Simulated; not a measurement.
# Electron bands of 1T-CdI₂ 4 layers

1T-CdI₂ 4 layers, a = 4.243 Å in the plane. The bands below were calculated with the PBE functional (a plane-wave cutoff of 420 eV and 12 × 12 × 1 k-points). Zero is the top of the valence band.

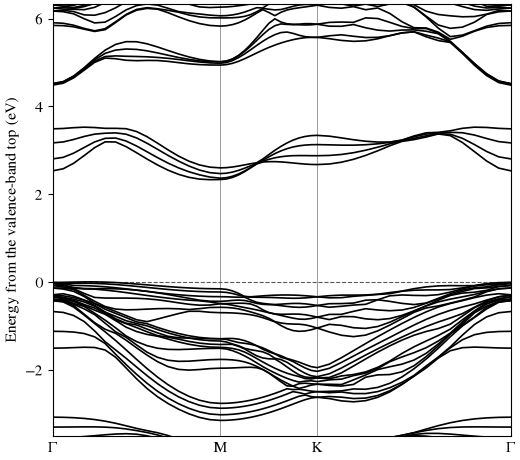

Along this path the valence-band top lies between Γ and M (about 25 % of the way from Γ) and the conduction-band bottom between M and Γ (about 6 % of the way from M). The gap between them is 2.33 eV and indirect; the smallest vertical gap is 2.48 eV, between M and Γ (about 6 % of the way from M). Gaps from PBE tend to fall short of measured ones, often by a third or more. Spin–orbit coupling is left out.

| point | highest filled (eV) | lowest empty (eV) | difference (eV) |
| --- | --- | --- | --- |
| Γ | −0.01 | 2.53 | 2.54 |
| M | −0.16 | 2.33 | 2.49 |
| K | −0.34 | 2.67 | 3.01 |

Measured cost: 87 s on 4 threads of Intel Xeon Platinum 8488C (Sapphire Rapids), shared host (SCF, bands and DOS, PBE-D3(BJ), CdI2, 12 atoms, k-mesh 12×12×1, cutoff 420 eV).
